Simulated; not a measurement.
# Calculations on Si2H5OF

### Relaxation

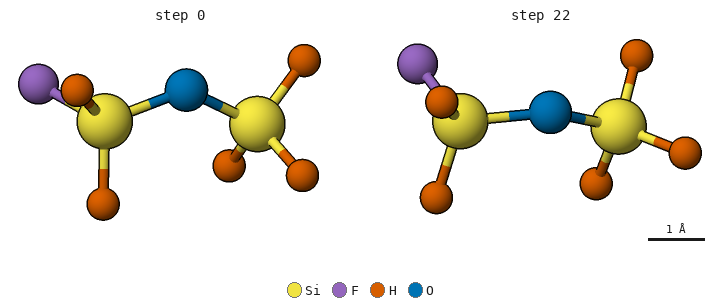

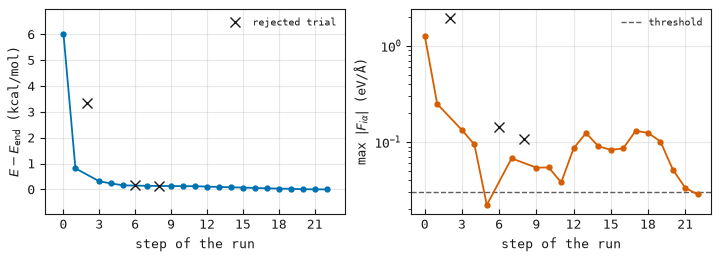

First and last geometry of a relaxation of Si2H5OF, with the history of the run. The picture is a ball-and-stick view, seen at a tilt.

The run was meant to prepare an end point of a later path (reaction) calculation, from a guessed geometry; whether the relaxed structure still is that end point isn't judged here.

All numbers below come from RKS PBE0-D4/6-31G* in the program. (no spin polarisation; force threshold 0.03 eV/Å; at most 50 steps)

Question: Read the history and describe the run.

Answer: It converged. After 19 accepted moves (22 points after the start) the energy has fallen by 6.03 kcal/mol. Largest force component: 1.3 eV/Å at the start, 0.029 eV/Å at the end. The line search rejected the trial steps at points 2, 6, 8 of the run, counted from 0. The forces were under the threshold at step 5 (counted from 0), but the run went on from there. The largest move after the best rigid fit is that of an H atom, 0.57 Å. Largest moves by element: H 0.57 Å, F 0.52 Å, O 0.48 Å, Si 0.08 Å. Some distances before and after: H–Si 1.450 → 1.480 Å, F–Si 1.586 → 1.606 Å, O–Si 1.665 → 1.657 Å, H–Si 1.489 → 1.485 Å. Among the angles between lasting bonds that change: F–Si–H 91.3° → 108.5°, Si–O–Si 134.9° → 142.3°, H–Si–O 114.2° → 108.0°. Among other motions, groups turn about O–Si by about 65°, O–Si by about 30°. Cost: 69 s on 1 thread of Arm Neoverse V2, on a shared host, peak memory 0.15 GiB.

### Relaxation

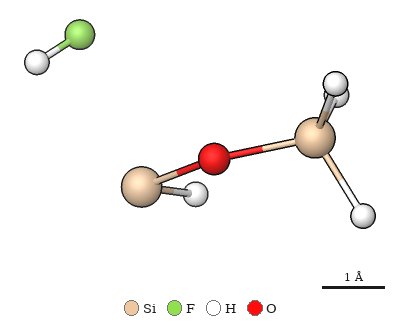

This is the input geometry for a relaxation of Si$_{2}$H$_{5}$OF. The picture is a ball-and-stick view, seen at a tilt.

The run was meant to prepare an end point of a later path (reaction) calculation, from a guessed geometry; whether the relaxed structure still is that end point isn't judged here.

Method: RKS PBE0-D4/6-31G*.

Input file:
```yaml
crystal:
  periodic: [false, false, false]
  atoms:
    - { symbol: Si, position_ang: [0.234092, -0.162318, -0.958103] }
    - { symbol: F, position_ang: [0.971079, 0.110058, 1.713444] }
    - { symbol: H, position_ang: [1.743251, 0.216685, 1.204592] }
    - { symbol: O, position_ang: [-0.796684, 1.12402, -1.160987] }
    - { symbol: Si, position_ang: [-2.436951, 1.404542, -1.017155] }
    - { symbol: H, position_ang: [-3.001058, 0.622988, 0.1167] }
    - { symbol: H, position_ang: [-2.645788, 2.857883, -0.779441] }
    - { symbol: H, position_ang: [-3.122242, 1.00595, -2.27857] }
    - { symbol: H, position_ang: [-0.807499, -1.246907, -0.610181] }
basis:
  gaussian: { orbitals: "6-31G*" }
hamiltonian:
  xc: pbe0
  dispersion: d4
relax:
  f_tol: 0.03
  max_steps: 50
output:
  orbitals: {}
```

Launched with:
```bash
dft run input.yaml --threads 1 --pin off --max-ram 2048MiB --backend cpu --events-out ev --progress --plain --runs-dir out
```

Predict the outcome.

Answer. After 37 accepted moves (42 points after the start) the energy has fallen by 0.195 eV. The largest force component goes from 0.32 to 0.027 eV/Å. The line search rejected the trial steps at points 5, 9, 16, 23, 26 of the run, counted from 0. The forces were under the threshold at step 35 (counted from 0), but the run went on from there. The atom that moves furthest after the best rigid fit is H3 (1.68 Å). Largest moves by element: H 1.68 Å, F 0.76 Å, O 0.48 Å, Si 0.39 Å. Among the contacts that change: Si1–F2 2.785 → 2.158 Å, Si1–O4 1.661 → 1.744 Å, F2–H3 0.931 → 0.968 Å. Bond angles that change, for instance: O4–Si1–H9 98.8° → 96.1°, Si1–O4–Si5 136.8° → 134.4°. Among other motions, groups turn about Si1–O4 by about 40°. Cost: 2.3 min on 1 thread of Arm Neoverse V2, with other jobs on the host, peak memory 0.15 GiB.

The structure at the end:

```xyz
9

Si    0.3289   -0.5439   -0.9683
F     0.9037    0.2145    0.9685
H     0.3219    0.9297    0.6748
O    -0.5569    0.9484   -0.7898
Si   -2.1723    1.3575   -0.8323
H    -2.9625    0.4615    0.0601
H    -2.2991    2.7644   -0.3682
H    -2.6965    1.2445   -2.2207
H    -0.7290   -1.4436   -0.2939
```

The end point in the same view:

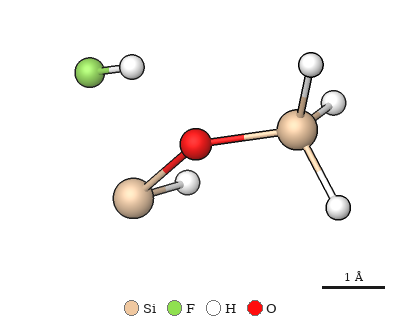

Limits of the set-up: the start holds two separate molecules, 2.7 Å apart at their closest, whose relative position is a soft coordinate.

### Path

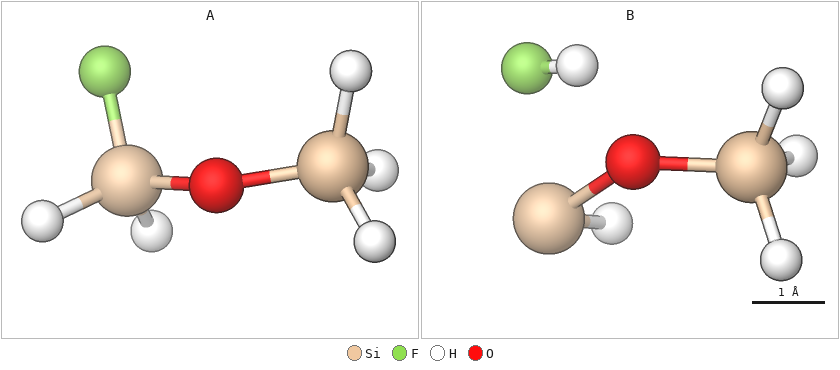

The two relaxed end points of a path for Si₂H₅OF. Style: ball-and-stick. Shown at a tilt.

The calculation used an electronic-structure code, RKS PBE0-D4/6-31G*.

Settings: 5 movable images; climbing image; force threshold 0.03 eV/Å; iteration limit 60.

Start:
```xyz
9

Si    0.2011   -0.0216    0.1131
F     0.2661    0.5945    1.5947
H     1.5642   -0.0014   -0.4627
O    -0.7602    0.9035   -0.8308
Si   -2.3387    1.3597   -1.0474
H    -3.2580    0.3570   -0.4382
H    -2.5744    2.6851   -0.4165
H    -2.6037    1.4487   -2.5068
H    -0.3582   -1.3926    0.2249
```

End:
```xyz
9

Si    0.3846   -0.5575   -0.7462
F     0.7864    0.3699    1.1605
H     0.2222    1.0469    0.7608
O    -0.5315    0.9270   -0.7673
Si   -2.1426    1.2998   -0.9766
H    -2.9933    0.4658   -0.0798
H    -2.3253    2.7376   -0.6447
H    -2.5478    1.0619   -2.3889
H    -0.7146   -1.4185   -0.0875
```

Predict the minimum-energy path and its barrier.

Answer. Forward barrier 370.1 kJ/mol, backward barrier 44.6 kJ/mol, with image 3 at the top; the reaction energy is +325.5 kJ/mol. Breaking: Si1–F2 (1.61 → 1.96 at the top → 2.16 Å), Si1–H3 (1.48 → 1.68 at the top → 2.21 Å). Forming: F2–H3 (2.50 → 1.15 at the top → 0.97 Å). The band is converged. At the top, the vibrational analysis gives one imaginary mode (1131i cm⁻¹), as a transition state must have.

Energies of the converged images:

```tsv
image	path (Å)	E (kJ/mol)
0	0.00	0.0
1	0.52	25.6
2	1.04	195.3
3	1.56	370.1
4	2.58	333.6
5	3.60	331.1
6	4.62	325.5
```

The geometry at the top of the path:

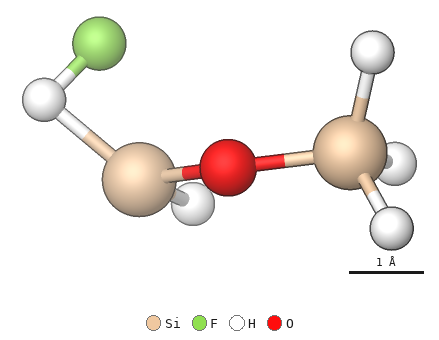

Cost: 6.1 min on 1 thread of Arm Neoverse V2 (shared host), peak memory 0.17 GiB.
